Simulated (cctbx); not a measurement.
# What bonding does to the structure factors of SnPt

SnPt in the hexagonal space group P6₃/mmc, a = 3.789 Å and c = 6.786 Å. Static structure factors of the conventional cell, from a density by PBE in GPAW (a 450 eV cutoff and 7 × 7 × 4 k-points), are set against those of free spherical atoms at the same places. The cell and the atoms were relaxed with PBE first.

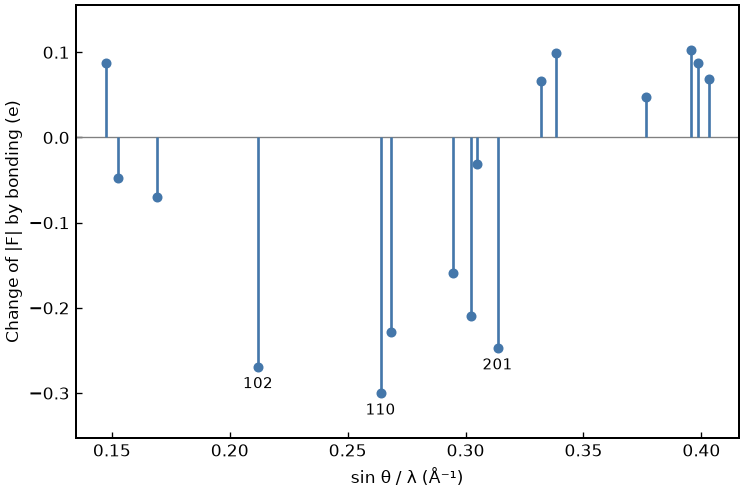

Among the reflections shown the largest change is on 110: |F| goes from 195.78 to 195.48 e, a change of −0.2 %.

| reflection | d (Å) | free atoms (e) | crystal (e) | change (e) |
| --- | --- | --- | --- | --- |
| 002 | 3.393 | 54.02 | 54.10 | 0.088 |
| 100 | 3.281 | 16.26 | 16.21 | −0.047 |
| 101 | 2.954 | 119.05 | 118.98 | −0.070 |
| 102 | 2.359 | 144.48 | 144.21 | −0.269 |
| 110 | 1.894 | 195.78 | 195.48 | −0.300 |
| 103 | 1.862 | 105.42 | 105.19 | −0.228 |
| 004 | 1.696 | 187.92 | 187.76 | −0.159 |
| 112 | 1.654 | 47.44 | 47.23 | −0.209 |

Whether SnPt takes this structure at room conditions isn't tested here.

Unless a measurement is named, the values are calculated.

Measured cost of this study's runs, whether or not they are used above (SnPt), on shared hosts:

| program | run | level | atoms | k-mesh | cutoff | hardware | wall time |
| --- | --- | --- | --- | --- | --- | --- | --- |
| GPAW | SCF and density | PBE | 4 | 7×7×4 | 450 eV | 4 MPI ranks of Arm Neoverse N1 | 26 s |
| cctbx | structure factors | – | – | – | – | 1 thread of Arm Neoverse N1 | 0.44 s |

Each time is that of one step. Some steps read the files of earlier runs, which need not all be listed here.
